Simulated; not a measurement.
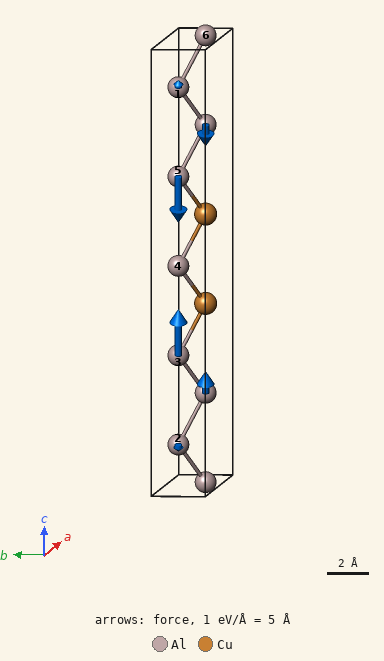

Starting geometry of crystalline Al4Cu (a generated structure, set up in P-6m2) (coarse preliminary run) with the computed forces as blue arrows. A ball-and-stick model of the cell of the calculation, seen from a free direction.

Method: DFT PBE, scalar-relativistic, plane waves, PAW. Set-up: plane-wave cutoff 420 eV; k-point mesh 6 × 6 × 1; occupations gaussian; smearing width 0.1 eV; no spin polarisation; cell and atoms relaxed; force threshold 0.04 eV/Å; at most 70 steps.

### Is this structure relaxed? If not, where do the atoms go?

It isn't relaxed: the largest force vector, on Al atoms, is 0.51 eV/Å. The final displacements follow the starting forces only in part (cosine between the two patterns 0.82). The energy falls by 153 meV per atom in 6 accepted moves (7 points after the start). Largest force component: 0.51 eV/Å at the start, 0.036 eV/Å at the end. Pressure: 5.33 GPa at the start and −0.02 GPa at the end. At 1 point the geometry stayed and the basis and grid were re-selected for the new cell (energy shift of 1.6 meV per atom at most each time). The largest moves relative to the cell, 0.42 Å, are those of Al atoms. By element the largest moves are Al 0.42 Å, Cu 0.22 Å. Cell: a = b 2.652 → 2.860 Å (+7.8 %), c 24.715 → 22.023 Å (−10.9 %). Volume +3.6 %. Among the contacts that change: Al–Cu 2.907 → 2.578 Å, Al–Cu 2.907 → 2.600 Å, Al–Al 2.652 → 2.860 Å, Cu–Cu 2.652 → 2.860 Å. The space group stays P-6m2 (No. 187). Cost: 58 s on 1 thread of Intel(R) Xeon(R) Processor @ 2.70GHz, with other jobs on the host, peak memory 0.4 GiB.

Limits of the set-up: the k-point mesh may be coarse for a cell with partly filled bands.
